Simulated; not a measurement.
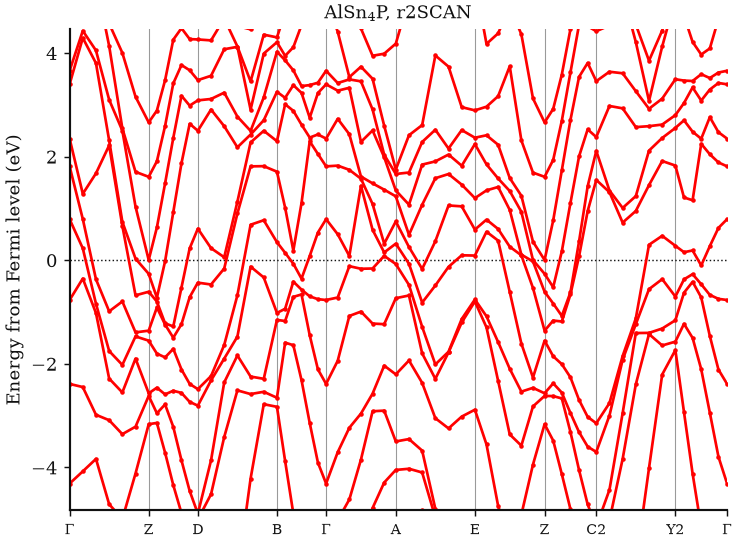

Band structure. Energies are counted from the Fermi level. The path runs straight from each named point to the next. The path has few k points, so lines between them are rough.

The input:

```
crystal:
  lattice:
    - [5.033868, 0.0, 0.0]
    - [0.0, 3.286835, 0.0]
    - [0.240138, 0.0, 5.288119]
  atoms:
    - { symbol: Al, position: [0.0, 0.0, 0.0] }
    - { symbol: P, position: [0.5, 0.5, 0.5] }
    - { symbol: Sn, position: [0.69, 0.0, 0.33] }
    - { symbol: Sn, position: [0.31, 0.0, 0.67] }
    - { symbol: Sn, position: [0.774, 0.5, 0.814] }
    - { symbol: Sn, position: [0.226, 0.5, 0.186] }
  symmetry: { tolerance: 0.0003 }
kpoints:
  mp_grid: { grid: [5, 8, 5], shift: [0, 0, 0] }
  band_path:
    path:
      - [0.0, 0.0, 0.0]
      - [0.0, -0.5, 0.0]
      - [0.0, -0.5, -0.5]
      - [0.0, 0.0, -0.5]
      - [0.0, 0.0, 0.0]
      - [-0.5, 0.0, -0.5]
      - [-0.5, -0.5, -0.5]
      - [0.0, -0.5, 0.0]
      - [-0.5, -0.5, 0.0]
      - [-0.5, 0.0, 0.0]
      - [0.0, 0.0, 0.0]
    npoints: 6
magnetization:
  spin_polarized: false
scf:
  occupations: { method: cold, width: 0.0438 }
  lower_state_search: "off"
  max_iter: 200
hamiltonian:
  pseudopotentials: { kind: paw }
  xc: r2scan
basis:
  ecutwfc: 500
  fft_grid_basis: typed
output:
  forces: true
  stress: true
  eigenvalues: true
  bader: true
  populations: true
  elf: true
  write_potential: true
  volumetric_format: npy
  dos:
    e_range: [-12, 8]
    de: 0.05
    projected: { site_lists: { Al: [Al], P: [P], Sn: [Sn] } }
checkpoint:
  read: saved_state
```

Metal, semiconductor or insulator?

A metal: bands cross the Fermi level along this path.

Which levels at Γ lie nearest to the Fermi level?

At Γ the nearest levels lie 0.77 eV below and 0.79 eV above the Fermi level.

The structure was built from a prototype or by substitution, so it need not be a known phase. The atoms aren't at rest in this cell (largest force 11.4 eV/Å), so the relaxed material can differ. The cell is at 141 GPa in this functional.

The run behind this (6 atoms in its input) took 99 s of wall time on one thread (processor not recorded). The program was a development build.
